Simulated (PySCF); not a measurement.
Geometry relaxation, with input and output: BNH6

BNH6, computed with PBE0-D3(BJ)/ma-def2-SVP geometry optimisation, gas phase (PySCF 2.14.0).

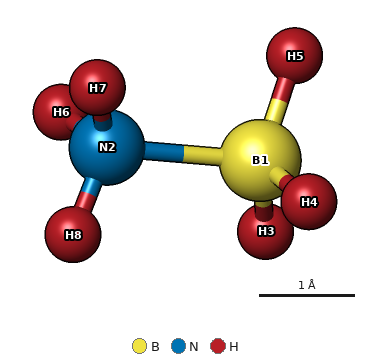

*The structure as given in the input (ball-and-stick view, seen at a tilt; atoms are numbered from 1 in the order of the input).*

Bond lengths as drawn: B–H 1.19 Å, B–N 1.66 Å and H–N 1.01 Å.

## Summary

- outcome: converged
- total energy: −83.047394 hartree
- dipole moment: 5.59 D
- point group: C3v
- hardware: 1 CPU thread, shared host
- wall time: 2.8 s
- peak memory: 0.29 GiB

## The input
```
{"job": {"xc": "PBE0", "basis": "ma-def2-SVP", "d3": "d3bj", "grid": 1, "kind": "geom"}, "charge": 0, "multiplicity": 1}
B     -0.821051     0.109557    -0.024562
N      0.823092    -0.104344     0.011962
H     -1.224178    -0.653097    -0.845234
H     -0.988308     1.249553    -0.324801
H     -1.200970    -0.144420     1.074975
H      1.017669    -1.065200     0.266549
H      1.215737     0.527353     0.699496
H      1.196124     0.099424    -0.907515
```

The first line tells a small driver script what to run in PySCF; the rest is the geometry in Å.

Launch command:
```bash
OMP_NUM_THREADS=1 python <driver script> task.json out
```

## What the program printed
```
step   0  E = -83.04525108  max force = 0.018624
step   1  E = -83.04733017  max force = 0.005653
step   2  E = -83.04739168  max force = 0.000597
step   3  E = -83.04739378  max force = 0.000052
optimisation converged
```

## Trajectory as extended XYZ (Å, eV, eV/Å), 4 frames, from step=0 to step=3
```
8
Properties=species:S:1:pos:R:3:forces:R:3 step=0 energy=-2259.77638
B    -0.8210    0.1096   -0.0246    0.6455  -0.0828   0.0125
N     0.8231   -0.1043    0.0120   -0.9577   0.1226  -0.0150
H    -1.2242   -0.6531   -0.8452   -0.2284  -0.5199  -0.5526
H    -0.9883    1.2495   -0.3248   -0.0699   0.7622  -0.2010
H    -1.2010   -0.1444    1.0750   -0.2105  -0.1755   0.7408
H     1.0177   -1.0652    0.2666    0.2535  -0.1879   0.0411
H     1.2157    0.5273    0.6995    0.2858   0.0787   0.1150
H     1.1961    0.0994   -0.9075    0.2817   0.0025  -0.1408
8
Properties=species:S:1:pos:R:3:forces:R:3 step=1 energy=-2259.83296
B    -0.8179    0.1094   -0.0265   -0.2207   0.0269  -0.0034
N     0.7909   -0.1013    0.0122    0.2907  -0.0350   0.0033
H    -1.2341   -0.6763   -0.8723    0.0194   0.0266   0.0295
H    -0.9906    1.2841   -0.3364    0.0109  -0.0415   0.0108
H    -1.2122   -0.1513    1.1060    0.0167   0.0090  -0.0400
H     1.0349   -1.0612    0.2653   -0.0302   0.0700  -0.0175
H     1.2315    0.5185    0.6954   -0.0441  -0.0434  -0.0483
H     1.2140    0.0938   -0.8977   -0.0427  -0.0126   0.0655
8
Properties=species:S:1:pos:R:3:forces:R:3 step=2 energy=-2259.83463
B    -0.8269    0.1101   -0.0270    0.0241  -0.0021   0.0009
N     0.7992   -0.1013    0.0130   -0.0307   0.0026  -0.0013
H    -1.2355   -0.6767   -0.8727    0.0052   0.0051   0.0059
H    -0.9938    1.2835   -0.3371    0.0022  -0.0087   0.0021
H    -1.2154   -0.1514    1.1051    0.0038   0.0017  -0.0081
H     1.0387   -1.0602    0.2660   -0.0009   0.0030  -0.0004
H     1.2339    0.5192    0.6963   -0.0020  -0.0015  -0.0015
H     1.2178    0.0947   -0.8965   -0.0017  -0.0001   0.0025
8
Properties=species:S:1:pos:R:3:forces:R:3 step=3 energy=-2259.83469
B    -0.8256    0.1095   -0.0277    0.0010   0.0000   0.0006
N     0.7980   -0.1009    0.0136   -0.0027  -0.0001  -0.0008
H    -1.2336   -0.6771   -0.8732    0.0008   0.0000   0.0001
H    -0.9932    1.2825   -0.3379   -0.0002  -0.0003  -0.0001
H    -1.2152   -0.1517    1.1037   -0.0005   0.0001  -0.0004
H     1.0379   -1.0596    0.2668    0.0004  -0.0005   0.0004
H     1.2320    0.5196    0.6972    0.0005   0.0005   0.0006
H     1.2173    0.0953   -0.8955    0.0008   0.0002  -0.0003
```

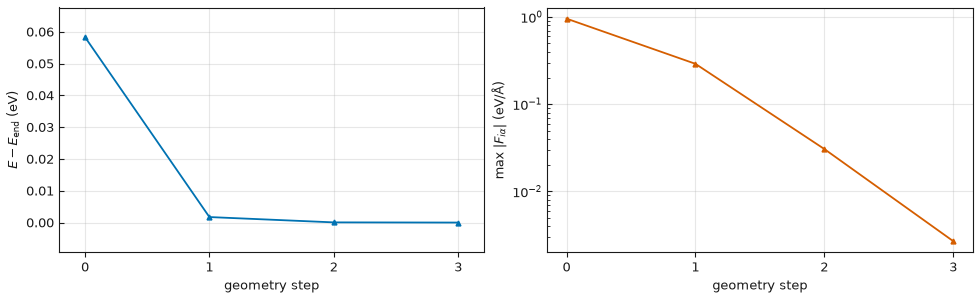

*Progress of the relaxation, step by step (steps are counted from 0).*

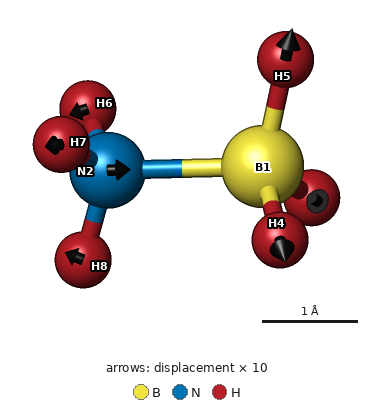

*The starting structure with the displacements as black arrows, magnified 10 times (ball-and-stick view, seen at a tilt). The two geometries are laid on each other by the best rigid fit.*

The largest moves after the best rigid fit, 0.035 Å, are those of H3, H4 and H5. By element the largest moves are H 0.035 Å, N 0.025 Å, B 0.005 Å. Among the contacts that change: B1–H3 1.191 → 1.225 Å, B1–N2 1.658 → 1.638 Å, N2–H6 1.013 → 1.020 Å. Among the angles that change: B1–N2–H6 108.6° → 111.1°, H6–N2–H7 110.3° → 107.8°. After 3 geometry steps the energy has fallen by 0.058 eV. The largest force component goes from 0.96 to 0.0027 eV/Å. (Atoms are counted from 1 in the order of the input.)

Hardware: one thread of Arm Neoverse V2. The machine was shared with other jobs.
